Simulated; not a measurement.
# Geometry relaxation, with input and output: C$_{3}$H$_{7}$

C$_{3}$H$_{7}$, multiplicity 2, computed with UKS PBE0-D4/def2-mTZVP.

The input holds or restrains some coordinates. It belongs to a series of runs on one base structure; here: pulled along the bonds that form and break, towards end B. Figures and captions count atoms from 1; the log counts them from 0 in places.

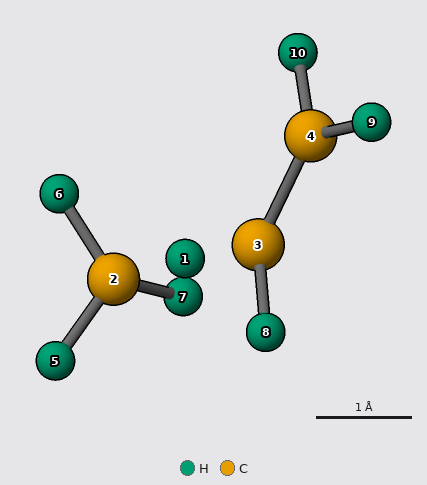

Figure 1. The input geometry (ball-and-stick view, seen at an oblique angle; atoms are numbered from 1 in the order of the input).

Key numbers:

```csv
quantity,value
outcome,converged under the restraints of the input
total energy,−3219.0583 eV
mean-field energy,−3218.9734 eV
⟨S²⟩,0.755
"largest force (length of the vector) at the end, held atoms and coordinates included",0.398 eV/Å
hardware,"2 threads of Arm Neoverse V2, 24 GiB of memory available, shared host"
wall time,10 s (CPU time 20 s)
peak memory,0.17 GiB
```

Input:
```yaml
crystal:
  periodic: [false, false, false]
  atoms:
    - { symbol: H, position_ang: [0.4068, -0.1889, 0.1328] }
    - { symbol: C, position_ang: [1.5745, 0.1134, 0.8315] }
    - { symbol: C, position_ang: [-0.7537, -0.5621, -0.544] }
    - { symbol: C, position_ang: [-1.686, 0.3174, -0.787] }
    - { symbol: H, position_ang: [2.2775, -0.6528, 0.5484] }
    - { symbol: H, position_ang: [1.8668, 1.0995, 0.5118] }
    - { symbol: H, position_ang: [1.2859, 0.0682, 1.87] }
    - { symbol: H, position_ang: [-0.7606, -1.6094, -0.782] }
    - { symbol: H, position_ang: [-2.6213, 0.0599, -1.2736] }
    - { symbol: H, position_ang: [-1.5897, 1.3549, -0.5078] }
magnetization:
  spin_polarized: true
  initial_magnetization: 1
basis:
  gaussian: { orbitals: def2-mTZVP }
hamiltonian:
  xc: pbe0
  dispersion: d4
relax:
  f_tol: 0.15
  max_steps: 25
  restrain:
    - { distance: [0, 2], at: 1.07, k: 30.0 }
    - { distance: [1, 0], at: 2.37, k: 30.0 }
```

Command:
```bash
dft run input.yaml --threads 2 --pin off --max-ram 3072MiB --backend cpu --events-out ev --progress --plain --runs-dir out
```

What the program printed:
```
The last accepted step is kept in [file] (removed where the run ends without a failure and the disk answers)
Engine: dft, aarch64-unknown-linux-gnu
Functional definition: PBE0
  parameter a = 0.25
  parameter kappa = 0.804
  parameter beta = 0.06672455060314922
  exchange = (1 - a)*pbe_x(kappa = kappa, mu = beta*pi^2/3) + a*exact_x
  correlation = pbe_c(beta = beta)
817 factors; integrals over basis functions are off by at most 6.0e-4 eV
mean field evaluation 1: about -3211.0926 eV, gradient 3.9e1 eV
mean field evaluation 2: about -3211.1191 eV, gradient 3.7e1 eV
mean field evaluation 4: about -3218.1763 eV, gradient 2.7e0 eV
mean field evaluation 8: about -3218.2781 eV, gradient 1.4e-1 eV
mean field evaluation 16: about -3218.2788 eV, gradient 3.2e-4 eV
mean field -3218.27876657 eV, -118.2695632439 hartree, gradient 8.2e-5 eV, S^2 0.764657; 0 other end points of the search recorded, 0 dependent functions left out
the calculation of the forces begins
reference -3218.27879800 eV, -118.2695643989 hartree; 13, 12 occupied and 65, 66 virtual orbitals, 817 factors
relax step   1: F+E_penalty+E_count = -3218.37218592 eV  Δ(F+E_penalty+E_count) = +0.000e0 eV  max|allowed force component| = 1.088e0 eV/Å  E_restraint = 15.86781247 eV  max|allowed force component, restraints' pulls added| = 3.277e1 eV/Å  Δτ_max = 0.0000 Å  (31 SCF iters, accepted)
  distance H 0 - C 2 = 1.3943 Å
  distance C 1 - H 0 = 1.3939 Å
these checks for a lower state are left out or cut short: starts, cluster_reference, orbital_swaps, neighbouring_geometries, increment
817 factors; integrals over basis functions are off by at most 6.2e-4 eV
mean field -3218.63217837 eV, -118.2825508880 hartree, gradient 2.5e-5 eV, S^2 0.756241; 0 other end points of the search recorded, 0 dependent functions left out
the calculation of the forces begins
reference -3218.63220945 eV, -118.2825520301 hartree; 13, 12 occupied and 65, 66 virtual orbitals, 817 factors
relax step   2: F+E_penalty+E_count = -3218.72501579 eV  Δ(F+E_penalty+E_count) = -3.528e-1 eV  max|allowed force component| = 1.964e0 eV/Å  E_restraint = 6.27327595 eV  max|allowed force component, restraints' pulls added| = 2.052e1 eV/Å  Δτ_max = 0.1949 Å  (41 SCF iters, accepted)
  distance H 0 - C 2 = 1.1880 Å
  distance C 1 - H 0 = 1.7342 Å
these checks for a lower state are left out or cut short: starts, cluster_reference, orbital_swaps, neighbouring_geometries, increment
817 factors; integrals over basis functions are off by at most 6.9e-4 eV
mean field evaluation 32: about -3218.6954 eV, gradient 2.5e-4 eV
mean field -3218.69538027 eV, -118.2848735147 hartree, gradient 2.2e-5 eV, S^2 0.754559; 0 other end points of the search recorded, 0 dependent functions left out
the calculation of the forces begins
reference -3218.69541150 eV, -118.2848746624 hartree; 13, 12 occupied and 65, 66 virtual orbitals, 817 factors
relax step   3: F+E_penalty+E_count = -3218.78570845 eV  Δ(F+E_penalty+E_count) = -6.069e-2 eV  max|allowed force component| = 3.387e0 eV/Å  E_restraint = 1.06942643 eV  max|allowed force component, restraints' pulls added| = 6.593e0 eV/Å  Δτ_max = 0.1947 Å  (39 SCF iters, accepted)
  distance H 0 - C 2 = 0.9938 Å
  distance C 1 - H 0 = 2.1141 Å
these checks for a lower state are left out or cut short: starts, cluster_reference, orbital_swaps, neighbouring_geometries, increment
817 factors; integrals over basis functions are off by at most 8.1e-4 eV
mean field -3218.76353857 eV, -118.2873782863 hartree, gradient 1.7e-5 eV, S^2 0.754023; 0 other end points of the search recorded, 0 dependent functions left out
the calculation of the forces begins
reference -3218.76357067 eV, -118.2873794657 hartree; 13, 12 occupied and 65, 66 virtual orbitals, 817 factors
relax step   4: F+E_penalty+E_count = -3218.85036841 eV  Δ(F+E_penalty+E_count) = -6.466e-2 eV  max|allowed force component| = 1.106e0 eV/Å  E_restraint = 0.06535103 eV  max|allowed force component, restraints' pulls added| = 1.948e0 eV/Å  Δτ_max = 0.1948 Å  (35 SCF iters, accepted)
  distance H 0 - C 2 = 1.0858 Å
  distance C 1 - H 0 = 2.3059 Å
these checks for a lower state are left out or cut short: starts, cluster_reference, orbital_swaps, neighbouring_geometries, increment
817 factors; integrals over basis functions are off by at most 7.6e-4 eV
mean field -3218.89599843 eV, -118.2922460963 hartree, gradient 1.6e-5 eV, S^2 0.754149; 0 other end points of the search recorded, 0 dependent functions left out
the calculation of the forces begins
reference -3218.89603045 eV, -118.2922472729 hartree; 13, 12 occupied and 65, 66 virtual orbitals, 817 factors
relax step   5: F+E_penalty+E_count = -3218.98214715 eV  Δ(F+E_penalty+E_count) = -1.318e-1 eV  max|allowed force component| = 6.923e-1 eV/Å  E_restraint = 0.01433955 eV  max|allowed force component, restraints' pulls added| = 1.026e0 eV/Å  Δτ_max = 0.2000 Å  (33 SCF iters, accepted)
  distance H 0 - C 2 = 1.0844 Å
  distance C 1 - H 0 = 2.3427 Å
these checks for a lower state are left out or cut short: starts, cluster_reference, orbital_swaps, neighbouring_geometries, increment
817 factors; integrals over basis functions are off by at most 6.7e-4 eV
mean field -3218.97340453 eV, -118.2950907180 hartree, gradient 2.4e-5 eV, S^2 0.754562; 0 other end points of the search recorded, 0 dependent functions left out
the calculation of the forces begins
reference -3218.97343634 eV, -118.2950918871 hartree; 13, 12 occupied and 65, 66 virtual orbitals, 817 factors
relax step   6: F+E_penalty+E_count = -3219.05824500 eV  Δ(F+E_penalty+E_count) = -7.610e-2 eV  max|allowed force component| = 3.505e-1 eV/Å  E_restraint = 0.00157750 eV  max|allowed force component, restraints' pulls added| = 1.101e-1 eV/Å  Δτ_max = 0.2000 Å  (32 SCF iters, accepted)
  distance H 0 - C 2 = 1.0795 Å
  distance C 1 - H 0 = 2.3738 Å
817 factors; integrals over basis functions are off by at most 6.7e-4 eV
mean field evaluation 64: about -3218.9729 eV, gradient 2.2e-1 eV
```

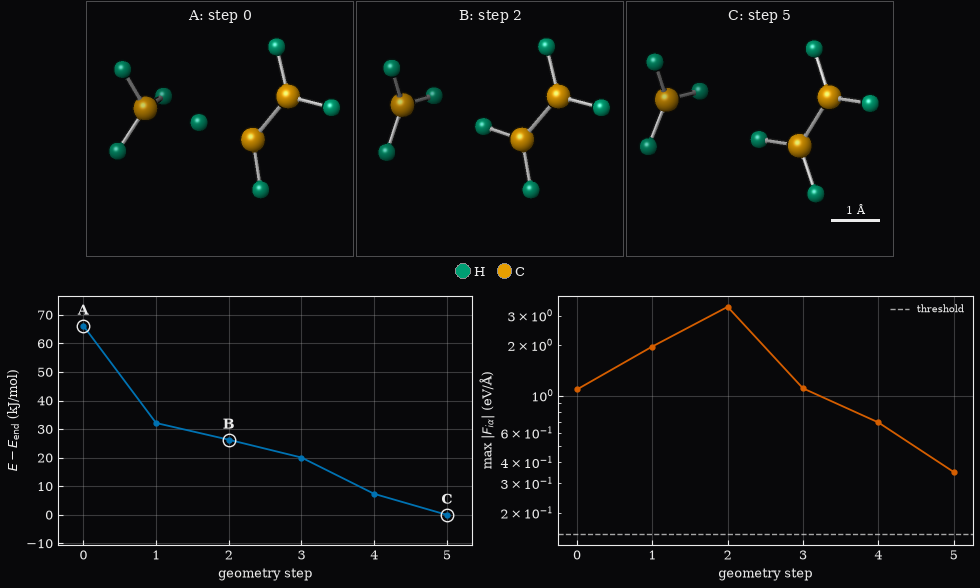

Figure 2. Frames of the restrained relaxation (ball-and-stick view, seen at a tilt) above the curves, on which the letters mark them (the first geometry is step 0 here and step 1 in the log).

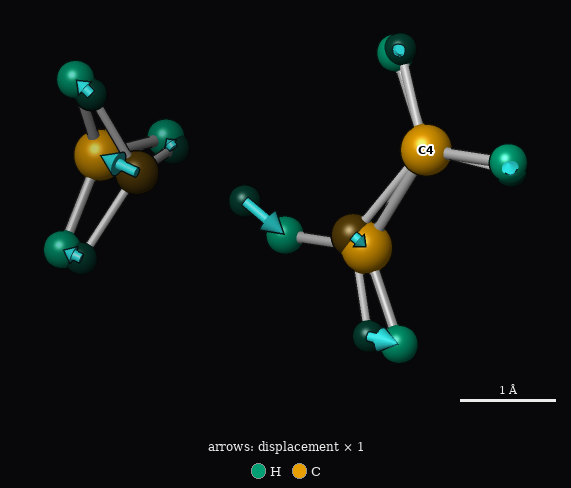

Figure 3. Start (faint) and end (solid) with the displacements as teal arrows, at true length (ball-and-stick view, seen at a tilt). The two geometries are laid on each other by the best rigid fit. Over 5 geometry steps the energy falls by 66.2 kJ/mol. Largest force component: 1.1 eV/Å at the start, 0.35 eV/Å at the end. H1 moves most after the best rigid fit: 0.56 Å. Largest moves by element: H 0.56 Å, C 0.48 Å. Among the contacts that change: H1–C3 1.394 → 1.080 Å, C3–C4 1.305 → 1.324 Å, C3–H8 1.074 → 1.087 Å, C4–H10 1.079 → 1.085 Å. New bonds form: H1–C3 (1.39 → 1.08 Å). Among the angles that change: C4–C3–H8 127.7° → 121.1°, H5–C2–H6 113.3° → 119.9°. (Atoms are counted from 1 in the order of the input.)

```
mean field -3218.97340453 eV, -118.2950907180 hartree, gradient 2.4e-5 eV, S^2 0.754562; 1 other end points of the search recorded, 0 dependent functions left out
the calculation of the forces begins
reference -3218.97343634 eV, -118.2950918871 hartree; 13, 12 occupied and 65, 66 virtual orbitals, 817 factors
Total energy: -3219.05827681 eV, -118.2982097168 hartree
Atom 0 at     0.027322    -0.581950    -0.009283 Å, force     0.144664     0.039658     0.077245 eV/Å
Atom 1 at     1.961206     0.299226     1.048243 Å, force     0.017712     0.030226    -0.004044 eV/Å
Atom 2 at    -0.879519    -0.700893    -0.582781 Å, force    -0.350492    -0.115914    -0.149526 eV/Å
Atom 3 at    -1.708690     0.307542    -0.801894 Å, force    -0.001344     0.021760    -0.011298 eV/Å
Atom 4 at     2.462791    -0.550630     0.607142 Å, force     0.031897     0.030951     0.027306 eV/Å
Atom 5 at     2.011597     1.265755     0.564738 Å, force     0.008907    -0.053145     0.040441 eV/Å
Atom 6 at     1.352494     0.165934     1.931533 Å, force     0.050424     0.026957     0.010478 eV/Å
Atom 7 at    -1.092283    -1.695967    -0.963638 Å, force     0.046317     0.021827    -0.015570 eV/Å
Atom 8 at    -2.620277     0.189115    -1.380827 Å, force     0.027434    -0.014803     0.031865 eV/Å
Atom 9 at    -1.514442     1.301970    -0.413132 Å, force     0.024480     0.012483    -0.006898 eV/Å
Dipole moment:     0.007478    -0.004448     0.003273 e Å
```

Trajectory as extended XYZ (Å, eV, eV/Å), 6 frames, from step=1 to step=6:
```
10
Properties=species:S:1:pos:R:3:forces:R:3 step=1 energy=-3218.37219
H     0.4068   -0.1889    0.1328   -0.1417  -0.0877  -0.1341
C     1.5745    0.1134    0.8315   -0.6054  -0.1377  -0.2558
C    -0.7537   -0.5621   -0.5440    1.0883   0.1309   0.5883
C    -1.6860    0.3174   -0.7870   -0.3628   0.2890  -0.0657
H     2.2775   -0.6528    0.5484    0.1525  -0.2585  -0.1291
H     1.8668    1.0995    0.5118    0.0187   0.3146  -0.1641
H     1.2859    0.0682    1.8700   -0.1186  -0.0295   0.2551
H    -0.7606   -1.6094   -0.7820   -0.0110  -0.3917  -0.0859
H    -2.6213    0.0599   -1.2736   -0.0995  -0.1112  -0.1170
H    -1.5897    1.3549   -0.5078    0.0797   0.2817   0.1084
10
Properties=species:S:1:pos:R:3:forces:R:3 step=2 energy=-3218.72502
H     0.2440   -0.2324    0.0348   -1.6091  -0.4945  -1.0088
C     1.6957    0.1445    0.9053    0.3066   0.0478   0.2769
C    -0.7440   -0.5593   -0.5382    1.9639   0.2806   1.0977
C    -1.6854    0.3188   -0.7859   -0.6432   0.1242  -0.2445
H     2.2940   -0.6624    0.5478    0.3004  -0.4562  -0.2257
H     1.8774    1.1164    0.5104    0.0740   0.5918  -0.2742
H     1.2882    0.0692    1.8887   -0.2412  -0.0453   0.4987
H    -0.7590   -1.6112   -0.7815   -0.2789  -0.1665  -0.1659
H    -2.6213    0.0584   -1.2746    0.0425  -0.0602  -0.0541
H    -1.5893    1.3580   -0.5068    0.0851   0.1783   0.1000
10
Properties=species:S:1:pos:R:3:forces:R:3 step=3 energy=-3218.78571
H     0.0900   -0.2741   -0.0592    3.3874   1.1977   1.8685
C     1.8581    0.1856    1.0047    0.1719   0.0044   0.1589
C    -0.7358   -0.5589   -0.5331   -3.2564  -1.0549  -1.7991
C    -1.6934    0.3166   -0.7896    0.0321  -0.0172   0.0385
H     2.3011   -0.6766    0.5399    0.1479  -0.1345  -0.0532
H     1.8778    1.1337    0.5011    0.0644   0.2279  -0.0819
H     1.2785    0.0674    1.9028   -0.0341   0.0033   0.1905
H    -0.7675   -1.6106   -0.7854   -0.3237  -0.0991  -0.1708
H    -2.6190    0.0576   -1.2750   -0.2258  -0.1349  -0.1869
H    -1.5897    1.3593   -0.5061    0.0363   0.0072   0.0354
10
Properties=species:S:1:pos:R:3:forces:R:3 step=4 energy=-3218.85037
H     0.0970   -0.2707   -0.0665    0.0495  -0.0791  -0.0345
C     2.0203    0.2260    1.1046   -0.9677  -0.2365  -0.6003
C    -0.8067   -0.5927   -0.5749    1.0091   1.0827   0.7432
C    -1.7325    0.3095   -0.8087    0.2474   0.6130   0.2679
H     2.3073   -0.6792    0.5399    0.1193   0.5809   0.4781
H     1.8816    1.1407    0.4999    0.3475  -0.4543   0.5044
H     1.2801    0.0683    1.9089    0.6789   0.1620  -0.2726
H    -0.8114   -1.6200   -0.8082   -0.4734  -1.1059  -0.4690
H    -2.6431    0.0620   -1.2877   -0.9258  -0.1305  -0.4882
H    -1.5924    1.3561   -0.5073   -0.0849  -0.4323  -0.1290
10
Properties=species:S:1:pos:R:3:forces:R:3 step=5 energy=-3218.98215
H     0.0514   -0.4487    0.0124    0.0169  -0.0571   0.0366
C     2.0063    0.2797    1.0781   -0.5168  -0.1912  -0.2690
C    -0.8452   -0.6592   -0.5602    0.2142   0.6923   0.2191
C    -1.7076    0.3193   -0.8009    0.2916  -0.1090   0.1468
H     2.3628   -0.6130    0.5645    0.1368   0.2518   0.1871
H     1.8544    1.1773    0.4784    0.2059  -0.1371   0.2301
H     1.3501    0.1261    1.9351    0.3153   0.1252  -0.0667
H    -0.9320   -1.6706   -0.9078   -0.3151  -0.3404  -0.2359
H    -2.6036    0.1591   -1.3749   -0.2934  -0.0021  -0.1703
H    -1.5364    1.3301   -0.4246   -0.0555  -0.2325  -0.0779
10
Properties=species:S:1:pos:R:3:forces:R:3 step=6 energy=-3219.05825
H     0.0273   -0.5819   -0.0093    0.1447   0.0397   0.0772
C     1.9612    0.2992    1.0482    0.0177   0.0302  -0.0040
C    -0.8795   -0.7009   -0.5828   -0.3505  -0.1159  -0.1495
C    -1.7087    0.3075   -0.8019   -0.0013   0.0218  -0.0113
H     2.4628   -0.5506    0.6071    0.0319   0.0310   0.0273
H     2.0116    1.2658    0.5647    0.0089  -0.0531   0.0404
H     1.3525    0.1659    1.9315    0.0504   0.0270   0.0105
H    -1.0923   -1.6960   -0.9636    0.0463   0.0218  -0.0156
H    -2.6203    0.1891   -1.3808    0.0274  -0.0148   0.0319
H    -1.5144    1.3020   -0.4131    0.0245   0.0125  -0.0069
```
